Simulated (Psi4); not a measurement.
# M06-2X/def2-TZVPP (density fitting, sweep point 4) run of C3H5N (isocyanoethane)

Aim: the vertical electron affinity of C3H5N (isocyanoethane) at M06-2X/def2-TZVPP (density fitting, sweep point 4), from 2 runs. 

The results are computed with Psi4 1.11.

1 further run of the same task is left out (it didn't finish).

### 1 Starting point

C3H5N has 9 atoms, charge 0, and is taken as a singlet. SMILES: `[C-]#[N+]CC`. The coordinates come from a PBE0-D4/def2-TZVP relaxation.

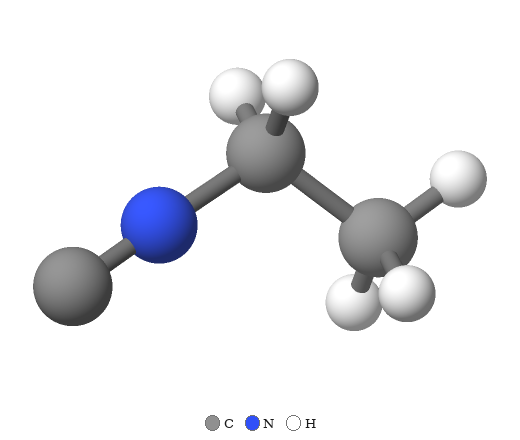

The structure, seen from a chosen angle (carbon grey, nitrogen blue, hydrogen white).

### 2 A single-point energy at M06-2X/def2-TZVPP (density fitting, sweep point 4)

Input file run.py:

```python
import psi4

psi4.set_memory('1600 MB')
psi4.set_num_threads(1)
psi4.set_output_file('run.log', False)

geom = psi4.geometry("""
C      2.32937091     0.08830690    -4.28221388
N      1.62323695     0.47910226    -2.23480901
C      0.72217774     0.90723862     0.24938716
C     -1.36937114    -0.92458630     0.95325345
H      2.32026243     0.72988782     1.54611722
H      0.05533118     2.85928791     0.35757398
H     -0.69609952    -2.87064516     0.86543787
H     -2.97170771    -0.73121063    -0.32866117
H     -2.01316304    -0.53736252     2.87387659
units bohr
symmetry c1
""")

psi4.set_options({
    'basis': 'def2-TZVPP',
    'reference': 'rks',
    'puream': True,
    'scf_type': 'df',
    'dft_radial_points': 99,
    'dft_spherical_points': 590,
})

e, wfn = psi4.energy("m06-2x", return_wfn=True)
print('E =', round(e, 9))
```

Launch:

```
$ python run.py
```

run.log:

```text
[...]
  Running in c1 symmetry.
[...]
  Nuclear repulsion =  105.715644705190613
[...]
  Multiplicity = 1
[...]
  Nalpha       = 15
  Nbeta        = 15
[...]
    Number of basis functions: 194
[...]
   @DF-RKS iter   1:  -171.80401521381975   -5.03793e-01   3.54634e-03 DIIS/ADIIS
[...]
   @DF-RKS iter   8:  -172.02305680786623   -1.08572e-07   6.78662e-07 DIIS
[...]
    Orbital Energies [Eh]
    ---------------------
    Doubly Occupied:
       1A    -14.780505     2A    -10.612889     3A    -10.568143
       4A    -10.553380     5A     -1.069130     6A     -0.902043
       7A     -0.774840     8A     -0.625624     9A     -0.573127
      10A     -0.520073    11A     -0.471692    12A     -0.464739
      13A     -0.400977    14A     -0.397633    15A     -0.369444
[...]
  @DF-RKS Final Energy:  -172.02305680786623
   => Energetics <=
    Nuclear Repulsion Energy =            105.7156447051906127
    One-Electron Energy =                -439.4095711056303912
    Two-Electron Energy =                 173.6966677107545820
    DFT Exchange-Correlation Energy =     -12.0257981181810472
    Empirical Dispersion Energy =           0.0000000000000000
    VV10 Nonlocal Energy =                  0.0000000000000000
    Total Energy =                       -172.0230568078662259
[...]
 Multipole Moments:
 ------------------------------------------------------------------------------------
     Multipole            Electronic (a.u.)      Nuclear  (a.u.)        Total (a.u.)
 ------------------------------------------------------------------------------------
 L = 1.  Multiply by 2.5417464519 to convert [e a0] to [Debye]
 Dipole X            :          2.8534681           -3.4250241           -0.5715560
 Dipole Y            :          0.7750735           -0.5891335            0.1859401
 Dipole Z            :         -4.0496013            5.4722932            1.4226919
 Magnitude           :                                                    1.5444424
[...]
```

On the terminal:

```text
E = -172.023056808
```

It took 2.3 min on 1 thread of Intel Xeon at 2.70GHz, shared host; peak memory 1.3 GiB.

### 3 The doublet anion

Input file run.py:

```python
import psi4

psi4.set_memory(1600000000)
psi4.set_num_threads(1)
psi4.set_output_file('run.log', False)

molecule = psi4.geometry("""
-1 2
C      2.32937091     0.08830690    -4.28221388
N      1.62323695     0.47910226    -2.23480901
C      0.72217774     0.90723862     0.24938716
C     -1.36937114    -0.92458630     0.95325345
H      2.32026243     0.72988782     1.54611722
H      0.05533118     2.85928791     0.35757398
H     -0.69609952    -2.87064516     0.86543787
H     -2.97170771    -0.73121063    -0.32866117
H     -2.01316304    -0.53736252     2.87387659
units bohr
symmetry c1
""")

options = {'basis': 'def2-TZVPP', 'reference': 'uks', 'puream': True, 'scf_type': 'df', 'dft_radial_points': 99, 'dft_spherical_points': 590, 'maxiter': 100}
psi4.set_options(options)

result, w = psi4.energy('m06-2x', molecule=molecule, return_wfn=True)
print(f'm06-2x energy: {result:.10f} Eh')
```

Launch:

```
$ python run.py
```

run.log:

```text
[...]
  Running in c1 symmetry.
[...]
  Nuclear repulsion =  105.715644705190613
[...]
  Multiplicity = 2
[...]
  Nalpha       = 16
  Nbeta        = 15
[...]
    Number of basis functions: 194
[...]
   @DF-UKS iter   1:  -171.49822831333884   -1.98006e-01   4.49806e-03 DIIS/ADIIS
[...]
   @DF-UKS iter  13:  -171.94066487324042   -5.52749e-07   8.21842e-07 DIIS
[...]
   @S^2 Observed:                7.512788529E-01
[...]
    Orbital Energies [Eh]
    ---------------------
    Alpha Occupied:
       1A    -14.611394     2A    -10.413575     3A    -10.390864
       4A    -10.361453     5A     -0.891963     6A     -0.715889
       7A     -0.590015     8A     -0.436091     9A     -0.381809
      10A     -0.336079    11A     -0.282651    12A     -0.280562
      13A     -0.223302    14A     -0.215483    15A     -0.209667
      16A      0.110735
    Alpha Virtual:
      17A      0.225014    18A      0.230268    19A      0.244204
      20A      0.268527    21A      0.272973    22A      0.299245
      23A      0.315565    24A      0.324809    25A      0.364476
[...]
  @DF-UKS Final Energy:  -171.94066487324042
   => Energetics <=
    Nuclear Repulsion Energy =            105.7156447051906127
    One-Electron Energy =                -444.8076148322800236
    Two-Electron Energy =                 179.2645338775667767
    DFT Exchange-Correlation Energy =     -12.1132286237177578
    Empirical Dispersion Energy =           0.0000000000000000
    VV10 Nonlocal Energy =                  0.0000000000000000
    Total Energy =                       -171.9406648732404221
[...]
 Multipole Moments:
 ------------------------------------------------------------------------------------
     Multipole            Electronic (a.u.)      Nuclear  (a.u.)        Total (a.u.)
 ------------------------------------------------------------------------------------
 L = 1.  Multiply by 2.5417464519 to convert [e a0] to [Debye]
 Dipole X            :          3.4418232           -3.4250241            0.0167990
 Dipole Y            :          0.4234684           -0.5891335           -0.1656651
 Dipole Z            :         -5.7994684            5.4722932           -0.3271752
 Magnitude           :                                                    0.3671113
[...]
```

Standard output:

```text
m06-2x energy: -171.9406648732 Eh
```

Wall time 5 min (1 thread of Intel Xeon at 2.70GHz, shared host); peak memory 1.4 GiB.

### 4 What came out

Level: M06-2X/def2-TZVPP (density fitting, sweep point 4).

| quantity | value |
| --- | --- |
| singlet C3H5N: total energy | -172.02306 Eh |
| singlet C3H5N: dipole moment | 3.93 D |
| singlet C3H5N: HOMO energy | -10.05 eV |
| singlet C3H5N: LUMO energy | 1.40 eV |
| singlet C3H5N: HOMO–LUMO gap | 11.45 eV |
| doublet anion: total energy | -171.94066 Eh |
| doublet anion: HOMO energy (highest over α and β) | 3.01 eV |
| doublet anion: LUMO energy (lowest over α and β) | 4.23 eV |
| doublet anion: ⟨S²⟩ | 0.751 |
| vertical electron affinity (to the doublet anion) | -2.242 eV |

What this shows: The anion lies 2.24 eV (52 kcal/mol) above the neutral: the electron isn't bound at this level, and such a value depends on the basis. Without diffuse functions anions come out too high. The HOMO (doublet anion) lies at positive energy, 3.01 eV; only total energies tell whether the electron is bound.
